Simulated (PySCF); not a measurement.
```xyz
12
charge 0, multiplicity 1
C     1.1142    1.1850   -0.1667
B    -0.0401    0.1375    0.0344
C     0.2141   -1.2767    0.7239
N    -1.3047    0.5220   -0.4212
H     0.7782    2.1905    0.3925
H     2.0737    0.9365    0.0282
H     1.0755    1.5614   -1.2254
H     1.1549   -1.3222    1.3833
H    -0.5962   -1.4279    1.4026
H     0.3256   -2.0037   -0.0383
H    -2.1799    0.1113    0.0889
H    -1.4663    1.3714   -0.8734
```

Geometry: a frame of a GFN2-xTB molecular-dynamics simulation, not a minimum.

Describe the molecule in this file.

Formula C₂H₈BN. SMILES: `CB(C)N`. It has no ring. Coordination, clear cases only: 2 C tetrahedral; 1 B trigonal planar.

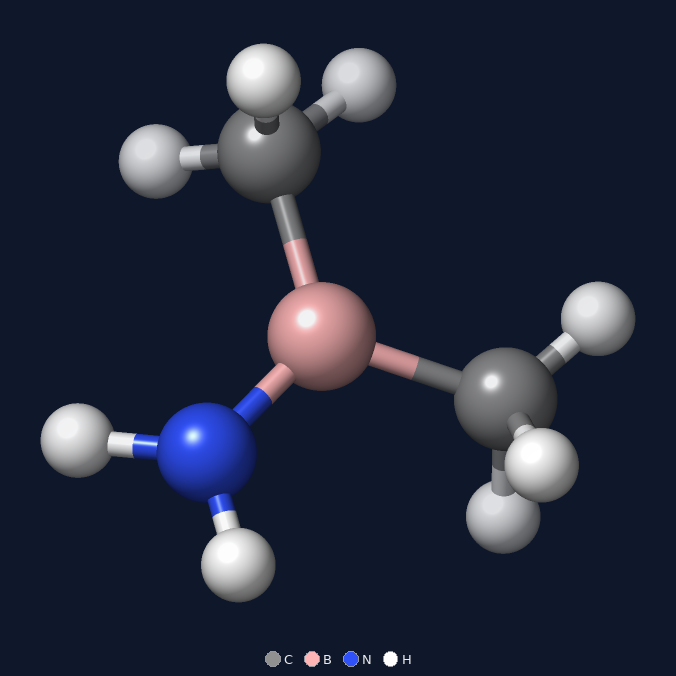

Time and hardware: the PBE0/pcSseg-1 NMR shielding run behind this (12 atoms in its input) needed 14 s on one thread (processor not recorded).
